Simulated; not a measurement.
A series of calculations on C$_{3}$H$_{6}$N$_{2}$O

## 1. Relaxation

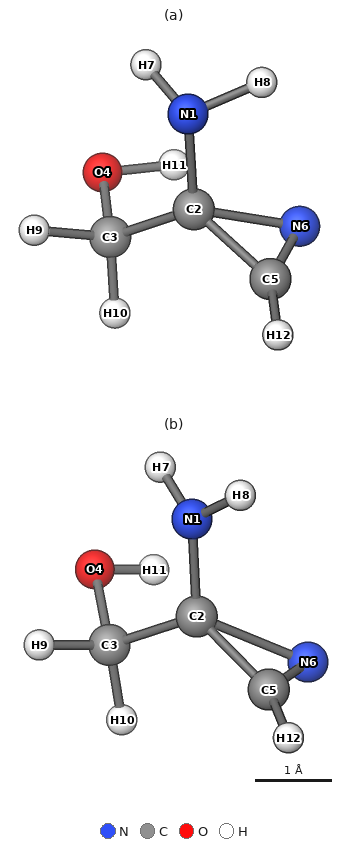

The structure of C₃H₆N₂O before (top) and after (bottom) a relaxation, at one scale.

The picture is a ball-and-stick view, seen from a free direction.

The run was meant to prepare an end point of a later path (torsion) calculation, from a guessed geometry; whether the relaxed structure still is that end point isn't judged here.

All numbers below come from RKS PBE0/6-31G.

The input:
```yaml
crystal:
  periodic: [false, false, false]
  atoms:
    - { symbol: "N", position_ang: [-0.1318, 1.3233, 0.8217] }
    - { symbol: C, position_ang: [0.164, 0.3323, -0.1714] }
    - { symbol: C, position_ang: [0.5128, -1.0381, 0.2953] }
    - { symbol: O, position_ang: [-0.5011, -1.6159, 0.9685] }
    - { symbol: C, position_ang: [0.3197, 0.76, -1.5335] }
    - { symbol: "N", position_ang: [-0.8513, 0.401, -1.3064] }
    - { symbol: H, position_ang: [-0.4641, 0.9049, 1.6703] }
    - { symbol: H, position_ang: [-0.9855, 1.8509, 0.4609] }
    - { symbol: H, position_ang: [1.3809, -0.9705, 1.0608] }
    - { symbol: H, position_ang: [0.8421, -1.693, -0.4943] }
    - { symbol: H, position_ang: [-1.3409, -1.4863, 0.3889] }
    - { symbol: H, position_ang: [1.1321, 1.1762, -2.1267] }
basis:
  gaussian: { orbitals: "6-31G" }
hamiltonian:
  xc: pbe0
relax:
  f_tol: 0.015
  max_steps: 40
```

Command:
```bash
dft run input.yaml --threads 1 --pin off --max-ram 2048MiB --backend cpu --events-out ev --progress --plain --runs-dir out
```

Describe what moved and what it gained.

The atom that moves furthest after the best rigid fit is H8 (0.62 Å). By element the largest moves are H 0.62 Å, N 0.38 Å, O 0.19 Å, C 0.07 Å. Among the contacts that change: C2–N6 1.524 → 1.711 Å, C3–O4 1.347 → 1.450 Å, C3–H9 1.159 → 1.093 Å, N1–H8 1.066 → 1.004 Å. Among the angles between lasting bonds that change: N6–C5–H12 155.7° → 137.6°, C2–N1–H8 105.8° → 120.8°, H7–N1–H8 103.1° → 118.0°. Over 10 accepted moves (12 points after the start) the energy falls by 23.7 kcal/mol. The largest force component goes from 5 to 0.0045 eV/Å. The line search rejected the trial steps at points 4, 11 of the run, counted from 0. Cost: 67 s on 1 thread of AMD EPYC 7R43 64-Core Processor (Zen 3), on a shared host, peak memory 0.17 GiB.

## 2. Relaxation

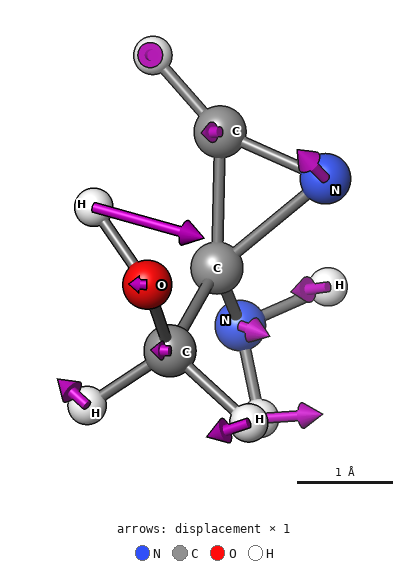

A relaxation of C₃H₆N₂O. The starting structure is drawn; purple arrows show the displacements, at their true length. The two geometries are superimposed by the best rigid fit.

A ball-and-stick model, seen from a free direction.

The run was meant to prepare an end point of a later path (torsion) calculation, from a guessed geometry; whether the relaxed structure still is that end point isn't judged here.

Level of theory: RKS PBE0/6-31G. Settings: no spin polarisation; force threshold 0.015 eV/Å; at most 40 steps.

Question: What did the optimiser do to the structure, and how much energy did it gain?

Answer: An H atom moves most after the best rigid fit: 1.33 Å. By element the largest moves are H 1.33 Å, N 0.55 Å, C 0.27 Å, O 0.21 Å. Some distances before and after: C–N 1.524 → 1.667 Å, C–O 1.347 → 1.428 Å, H–N 1.066 → 1.005 Å, C–H 1.159 → 1.103 Å. Among the angles between lasting bonds that change: N–C–H 155.7° → 137.9°, C–N–H 105.8° → 119.8°, H–N–H 103.1° → 116.0°. Among other motions, torsion angles change about C–O by about 90°, C–C by about 30°. After 31 accepted moves (34 points after the start) the energy has fallen by 27.5 kcal/mol. Largest force component: 4.3 eV/Å at the start, 0.011 eV/Å at the end. The line search rejected the trial steps at points 15, 26, 30 of the run, counted from 0. The forces were under the threshold at step 16 (counted from 0), but the run went on from there. The run took 3.9 min on 1 thread of AMD EPYC 7R43 64-Core Processor (Zen 3), with other jobs on the host, peak memory 0.17 GiB.

## 3. Path

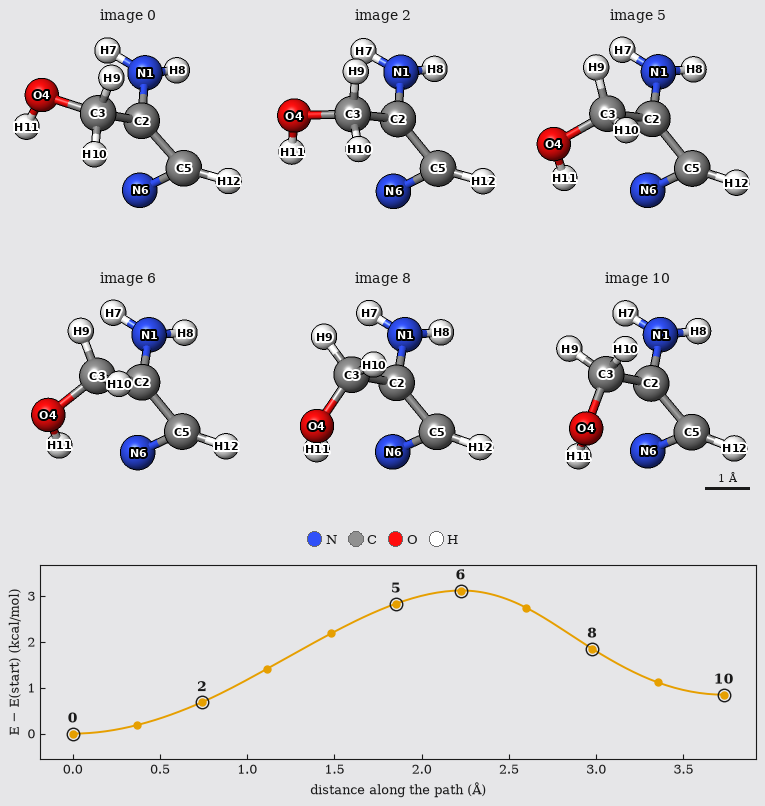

NEB run on C3H6N2O. Images are numbered from 0 (start) to 10 (end). A ball-and-stick model, seen from a free direction.

Method: RKS PBE0/6-31G. Set-up: 9 movable images; climbing image; force threshold 0.05 eV/Å; iteration limit 17; starting path through a guess of the saddle point.

**Read off the barrier and say what moves.**

The motion is a rotation about the C2–C3 bond by about 105°, with a turn of about 110° about C3–O4. No bond forms or breaks between the ends. Among the angles between lasting bonds that change up to the highest image: O4–C3–H9 104.8° → 108.1°, N1–C2–C3 113.9° → 117.2°. Forward barrier 3.12 kcal/mol, backward barrier 2.27 kcal/mol, with image 6 at the top; the reaction energy is +0.85 kcal/mol. The band converged in 13 iterations. The largest component of the band force went from 7.2 to 0.037 eV/Å. The climbing image converged on the top of the path. Its vibrational analysis gives one imaginary mode (110i cm⁻¹), as a transition state must have.

The run took 11 min on 1 thread of AMD EPYC 7R43 64-Core Processor (Zen 3) (shared host), peak memory 0.16 GiB.
